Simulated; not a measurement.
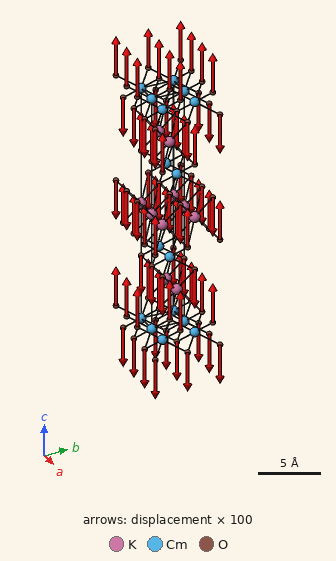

This is a relaxation of solid KCmO2 (built on the NaFeO2 type) (coarse preliminary run). The starting structure is drawn; red arrows show the displacements (the part carried along by the change of the cell is left out), magnified 100 times.

The picture is a ball-and-stick view of the conventional cell (3 times the calculation's cell), repeated 2 × 1 × 1 with one cell outlined, seen slightly off an axis. Lengths and directions refer to the drawn axes.

Case: volume 18.211 Å^3/atom.

The calculation used an electronic-structure code, DFT PBE+U, scalar-relativistic, plane waves, PAW.

The input:
```yaml
crystal:
  lattice:
    - [1.8125655495, 1.0464852079, 6.4006720233]
    - [-1.8125655495, 1.0464852079, 6.4006720233]
    - [0.0, -2.0929704158, 6.4006720233]
  atoms:
    - { symbol: K, position: [0.5, 0.5, 0.5] }
    - { symbol: Cm, position: [0.0, 0.0, 0.0], spin: 7.15 }
    - { symbol: O, position: [0.2715571572, 0.2715571572, 0.2715571572] }
    - { symbol: O, position: [0.7284428428, 0.7284428428, 0.7284428428] }
basis:
  ecutwfc: 420
  ecutrho_ratio: 4
kpoints:
  mp_grid: { grid: [6, 6, 6] }
hamiltonian:
  xc: pbe
  hubbard:
    sites:
      - { species: Cm, l: f, u_eff: 4.0, starting_ns: start.occupation_matrices }
    ns_hold: { iters: 6 }
scf:
  occupations: { method: gaussian, width: 0.05 }
  lower_state_search: "off"
output:
  forces: true
  stress: true
  eigenvalues: true
  populations: true
magnetization:
  spin_polarized: true
relax:
  f_tol: 0.04
  max_steps: 40
  cell: { stress_tol: 0.4, fix: [volume] }
```

Command:
```bash
dft run input.yaml --threads 2 --pin off --max-ram 3072MiB --backend cpu --events-out ev --progress --plain --runs-dir out
```

> Atoms of which element are displaced furthest, and by how much?

Oxygen: up to 0.033 Å, against 0.000 Å for curium.

> What happened in the run?

Over 1 accepted move (3 points after the start) the energy falls by 3.0 meV per atom. The largest force component goes from 0.34 to 0.0025 eV/Å. Pressure: 0.07 GPa at the start and −1.13 GPa at the end. The line search rejected the trial step at point 1 of the run. At 1 point the geometry stayed and the basis and grid were re-selected for the new cell (energy shift of less than 0.05 meV per atom at most each time). The largest moves relative to the cell, 0.033 Å, are those of O3 and O4. O4 goes along +c. Cm and K stay in place. The drawn cell changes at constant volume: a = b 3.625 → 3.640 Å (+0.4 %), c 19.202 → 19.044 Å (−0.8 %). Near-neighbour distances that change, for instance: K1–O3 2.905 → 2.877 Å, Cm2–O3 2.406 → 2.425 Å. The space group stays R-3m (No. 166). The run may lie on a higher electronic state than the lowest, so the end point isn't shown to be the ground-state structure.

The PBE+U fixed-volume relaxation behind this (4 atoms in its input) took 23 s on 2 threads of AMD EPYC 7R43 (Zen 3). The host was shared, so the time is rough. The program was a development build.
